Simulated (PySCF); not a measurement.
## C5H11PSi: NMR shielding calculation

The run: NMR shielding calculation of C5H11PSi, SMILES C[Si](C)(C)CC#P. Method and program: GIAO PW91/pcSseg-1 NMR shielding, non-relativistic, gas phase (PySCF 2.14.0).

Some settings of this run were made unusual or wrong on purpose. The geometry comes from this level: GFN2-xTB. Figures and captions count atoms from 1; the log counts them from 0 in places.

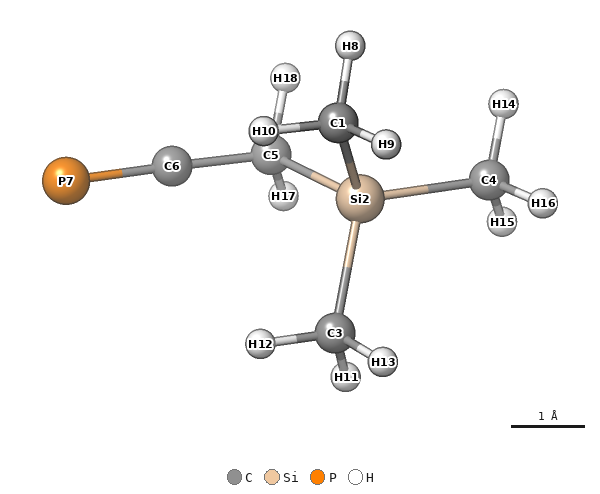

**Figure 1.** The structure as given in the input (ball-and-stick view, seen at a tilt; atoms are numbered from 1 in the order of the input). Bond lengths as drawn: C–C 1.43 Å, C–H 1.09 Å, C–P 1.55 Å and C–Si 1.90 to 1.94 Å.

Input file
```
{"job": {"kind": "nmr", "xc": "PW91", "basis": "pcSseg-1", "pop": false, "scf": {"level_shift": 0.9, "max_cycle": 80}}, "charge": 0, "multiplicity": 1}
C     -0.507473     0.072674     1.839986
Si    -0.263495    -0.047248    -0.045000
C     -0.342799     1.675014    -0.854059
C     -1.537896    -1.230124    -0.826766
C      1.494506    -0.789479    -0.377877
C      2.516712     0.040819     0.177893
P      3.577169     0.989754     0.803130
H     -0.434969    -0.901658     2.314806
H     -1.479428     0.487050     2.089885
H      0.248680     0.711366     2.287366
H     -0.179226     1.620464    -1.926594
H      0.417771     2.331190    -0.440807
H     -1.307879     2.145995    -0.693516
H     -1.477338    -2.225404    -0.396809
H     -1.391625    -1.325300    -1.898491
H     -2.548078    -0.867075    -0.666703
H      1.650047    -0.891206    -1.455135
H      1.556560    -1.790513     0.057033
```

The first line tells a small driver script what to run in PySCF; the rest is the geometry in Å.

Machine: 1 CPU thread, shared host.

Command:
```bash
OMP_NUM_THREADS=1 python <driver script> task.json out
```

Output
```
final grid: 138984 points
cycle   1  E = -827.6545761625  dE =  3.254e-01  |g| = 6.897e-01  |ddm| = 3.627e+00
cycle   2  E = -827.8014383997  dE = -1.469e-01  |g| = 3.075e-01  |ddm| = 6.998e-01
cycle   3  E = -827.8242850923  dE = -2.285e-02  |g| = 1.385e-01  |ddm| = 3.093e-01
cycle   4  E = -827.8305008723  dE = -6.216e-03  |g| = 6.802e-02  |ddm| = 1.700e-01
cycle   5  E = -827.8322645587  dE = -1.764e-03  |g| = 3.636e-02  |ddm| = 1.008e-01
cycle   6  E = -827.8328958383  dE = -6.313e-04  |g| = 2.175e-02  |ddm| = 6.273e-02
cycle   7  E = -827.8331489732  dE = -2.531e-04  |g| = 1.406e-02  |ddm| = 4.118e-02
cycle   8  E = -827.8332634468  dE = -1.145e-04  |g| = 9.426e-03  |ddm| = 2.760e-02
cycle   9  E = -827.8333174961  dE = -5.405e-05  |g| = 6.870e-03  |ddm| = 1.923e-02
cycle  10  E = -827.8333459723  dE = -2.848e-05  |g| = 5.190e-03  |ddm| = 1.336e-02
cycle  11  E = -827.8333615247  dE = -1.555e-05  |g| = 4.064e-03  |ddm| = 9.537e-03
cycle  12  E = -827.8333698525  dE = -8.328e-06  |g| = 3.405e-03  |ddm| = 7.102e-03
cycle  13  E = -827.8333747854  dE = -4.933e-06  |g| = 2.917e-03  |ddm| = 5.198e-03
cycle  14  E = -827.8333782224  dE = -3.437e-06  |g| = 2.281e-03  |ddm| = 3.783e-03
cycle  15  E = -827.8333800521  dE = -1.830e-06  |g| = 1.988e-03  |ddm| = 2.871e-03
cycle  16  E = -827.8333812103  dE = -1.158e-06  |g| = 1.723e-03  |ddm| = 2.160e-03
cycle  17  E = -827.8333819944  dE = -7.841e-07  |g| = 1.481e-03  |ddm| = 1.627e-03
cycle  18  E = -827.8333825227  dE = -5.283e-07  |g| = 1.258e-03  |ddm| = 1.240e-03
cycle  19  E = -827.8333828634  dE = -3.407e-07  |g| = 1.086e-03  |ddm| = 9.540e-04
cycle  20  E = -827.8333831031  dE = -2.397e-07  |g| = 9.277e-04  |ddm| = 7.359e-04
cycle  21  E = -827.8333832617  dE = -1.586e-07  |g| = 8.037e-04  |ddm| = 5.743e-04
cycle  22  E = -827.8333833750  dE = -1.133e-07  |g| = 6.906e-04  |ddm| = 4.473e-04
cycle  23  E = -827.8333834556  dE = -8.062e-08  |g| = 5.909e-04  |ddm| = 3.517e-04
cycle  24  E = -827.8333835108  dE = -5.517e-08  |g| = 5.100e-04  |ddm| = 2.817e-04
cycle  25  E = -827.8333835512  dE = -4.043e-08  |g| = 4.373e-04  |ddm| = 2.239e-04
cycle  26  E = -827.8333835802  dE = -2.896e-08  |g| = 3.736e-04  |ddm| = 1.791e-04
cycle  27  E = -827.8333836016  dE = -2.148e-08  |g| = 3.140e-04  |ddm| = 1.451e-04
cycle  28  E = -827.8333836166  dE = -1.499e-08  |g| = 2.672e-04  |ddm| = 1.185e-04
cycle  29  E = -827.8333836268  dE = -1.020e-08  |g| = 2.300e-04  |ddm| = 9.753e-05
cycle  30  E = -827.8333836343  dE = -7.459e-09  |g| = 1.975e-04  |ddm| = 8.000e-05
cycle  31  E = -827.8333836397  dE = -5.378e-09  |g| = 1.690e-04  |ddm| = 6.510e-05
cycle  32  E = -827.8333836436  dE = -3.974e-09  |g| = 1.437e-04  |ddm| = 5.351e-05
cycle  33  E = -827.8333836464  dE = -2.804e-09  |g| = 1.224e-04  |ddm| = 4.406e-05
cycle  34  E = -827.8333836485  dE = -2.031e-09  |g| = 1.043e-04  |ddm| = 3.652e-05
cycle  35  E = -827.8333836499  dE = -1.460e-09  |g| = 8.908e-05  |ddm| = 3.031e-05
cycle  36  E = -827.8333836510  dE = -1.054e-09  |g| = 7.637e-05  |ddm| = 2.599e-05
cycle  37  E = -827.8333836518  dE = -7.697e-10  |g| = 6.526e-05  |ddm| = 2.159e-05
cycle  38  E = -827.8333836523  dE = -5.525e-10  |g| = 5.561e-05  |ddm| = 1.783e-05
cycle  39  E = -827.8333836527  dE = -4.070e-10  |g| = 4.734e-05  |ddm| = 1.501e-05
cycle  40  E = -827.8333836530  dE = -2.910e-10  |g| = 4.034e-05  |ddm| = 1.265e-05
cycle  41  E = -827.8333836532  dE = -2.115e-10  |g| = 3.440e-05  |ddm| = 1.071e-05
cycle  42  E = -827.8333836534  dE = -1.558e-10  |g| = 2.932e-05  |ddm| = 9.065e-06
level shift removed, Fock matrix diagonalised once more
converged SCF energy = -827.8333836534

GIAO shielding tensors (ppm)
atom      isotropic    diamagn.    paramagn.     s11        s22        s33       span
  0 C      184.734     253.896     -69.162    177.920    182.880    193.403     15.483
  1 Si     321.544     882.547    -561.003    314.177    314.934    335.520     21.343
  2 C      184.741     253.892     -69.151    177.924    182.847    193.454     15.530
  3 C      182.059     253.390     -71.331    177.747    179.075    189.356     11.609
  4 C      155.662     255.705    -100.043    127.226    148.693    191.066     63.840
  5 C       -0.170     264.019    -264.189   -153.232   -145.742    298.464    451.696
  6 P      346.350     972.078    -625.728     66.771    111.941    860.337    793.565
  7 H       31.673      31.730      -0.057     27.840     28.487     38.693     10.853
  8 H       31.670      31.516       0.154     27.525     28.995     38.491     10.965
  9 H       30.751      32.378      -1.627     25.820     29.714     36.719     10.899
 10 H       31.675      31.728      -0.053     27.843     28.483     38.700     10.857
 11 H       30.750      32.382      -1.632     25.813     29.713     36.723     10.910
 12 H       31.667      31.514       0.153     27.523     28.996     38.482     10.959
 13 H       31.660      31.332       0.328     27.346     29.365     38.268     10.922
 14 H       31.659      31.330       0.329     27.346     29.360     38.269     10.923
 15 H       31.541      31.057       0.484     27.349     28.894     38.380     11.031
 16 H       29.274      30.257      -0.982     24.473     29.412     33.938      9.465
 17 H       29.283      30.256      -0.973     24.481     29.407     33.960      9.479
```

What the run reported

- outcome: converged
- total energy: −827.833384 hartree
- HOMO: −5.92 eV
- LUMO: −1.69 eV
- dipole moment: 2.42 D
- isotropic shielding, C: −0.2 to 184.7 ppm
- isotropic shielding, Si: 321.5 ppm
- isotropic shielding, P: 346.3 ppm
- isotropic shielding, H: 29.3 to 31.7 ppm
- wall time: 72 s
- peak memory: 0.82 GiB

Some settings of this run were drawn to be unusual or wrong. It converged; results that depend on the unusual settings are not reference values.

Hardware: one thread of AMD EPYC 9R14. The machine was shared with other jobs.
